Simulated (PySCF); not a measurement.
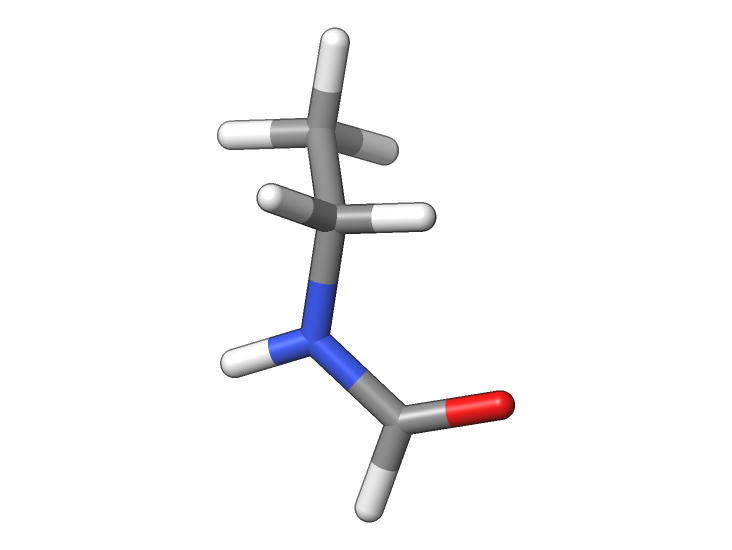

Every bond is drawn as one stick, whatever its order. Colours: carbon grey, nitrogen blue, oxygen red, hydrogen white.

The geometry was computed by an optimisation with PBE0-D3(BJ)/def2-SVP. No frequency run is at hand to confirm it as a minimum.

Description:

Formula C₃H₇NO. SMILES: `CCNC=O`. It has no ring. Among its groups: amide. The point group is C1. Coordination: 2 C tetrahedral; 1 N trigonal planar; 1 C trigonal planar.

The parts below concern this one geometry. Atoms keep their numbers from picture to picture.

**Polarisability**

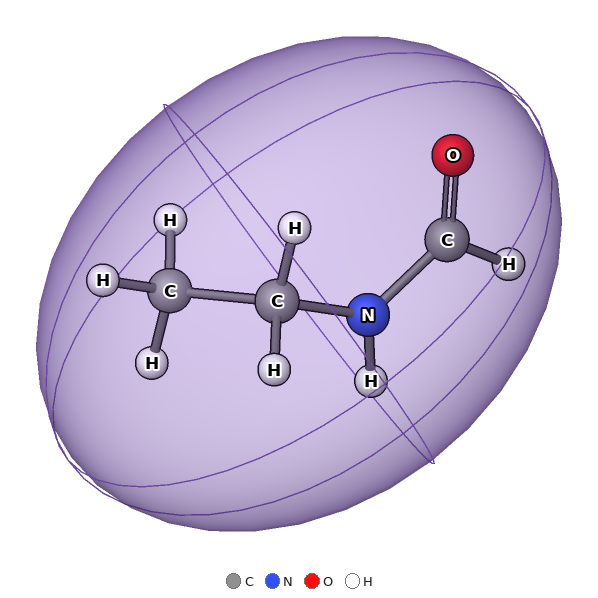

The ellipsoid shows the static dipole polarisability: its half-axes are proportional to the principal values. No frequency run is at hand to confirm it as a minimum. Level of theory: ωB97X-D/def2-SVPD in chloroform (IEF-PCM) (PySCF 2.14.0).

> Give the principal values, the mean and the anisotropy.

Principal values 50.0, 60.8, 72.9 bohr³; mean 61.2 bohr³ (9.07 Å³); anisotropy 19.8 bohr³, so the longest axis is 1.46 times the shortest.

**Excitation**

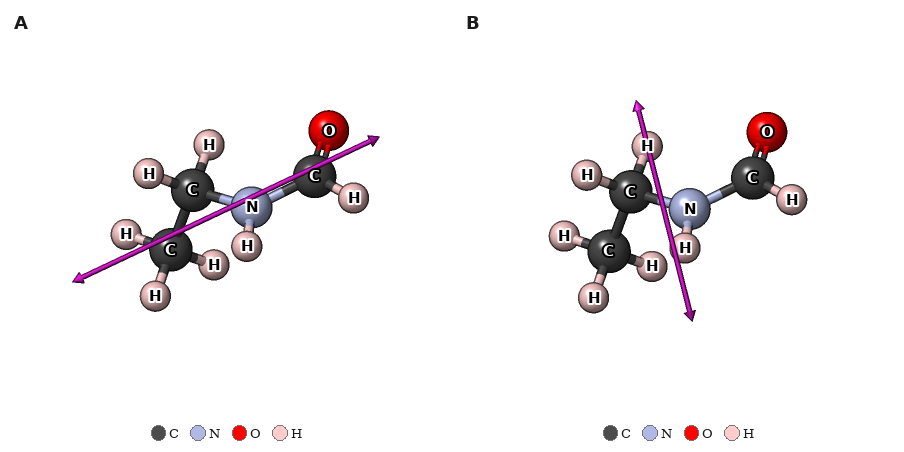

The double arrows show the directions of two transition dipoles from the ground state (lengths mean nothing). No frequency run is at hand to confirm it as a minimum. Method: TDDFT ωB97X-D/def2-SVPD, vertical, IEF-PCM cyclohexane (non-equilibrium linear response), core orbitals frozen in the response (PySCF 2.14.0).

> One belongs to singlet state 3 and one to singlet state 5. Which is which?

A: state 3, 7.37 eV (168 nm), oscillator strength 0.095, mainly HOMO → LUMO+1 (weight 0.80).
B: state 5, 8.29 eV (150 nm), oscillator strength 0.019, mainly HOMO → LUMO+2 (weight 0.54).

**NMR shielding**

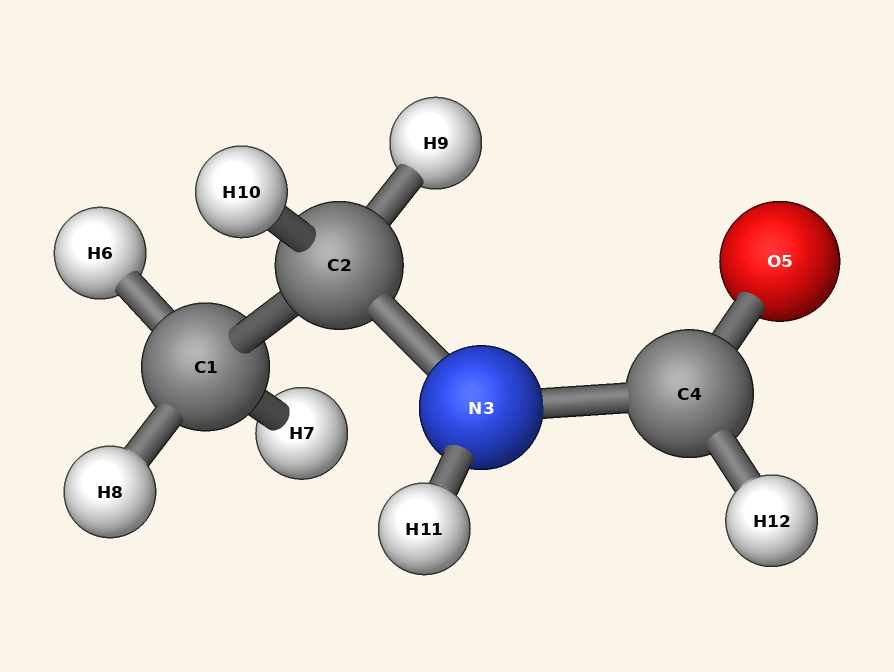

No frequency run is at hand to confirm it as a minimum. Method: GIAO PBE0/pcSseg-1 NMR shielding, non-relativistic, IEF-PCM chloroform (PySCF 2.14.0). Principal shieldings σ11 ≤ σ22 ≤ σ33, span Ω = σ33 − σ11, skew κ = 3(σiso − σ22)/Ω.

Give the shielding tensors of the N atoms.

| atom | σ11 | σ22 | σ33 | σiso | Ω | κ |
| --- | --- | --- | --- | --- | --- | --- |
| N3 | −2.9 | 150.4 | 199.5 | 115.7 | 202.4 | −0.51 |

Shieldings and span in ppm.

Wall time of the runs with 12 atoms in the input: PBE0/pcSseg-1 NMR shielding, 24 s; TDDFT wB97X-D/def2-SVPD (2 runs), 35 to 36 s each; PBE0-D3(BJ)/def2-SVP geometry optimisation, 60 s. They ran on one thread (processor not recorded). The times give a sense of scale, and aren't a controlled comparison.
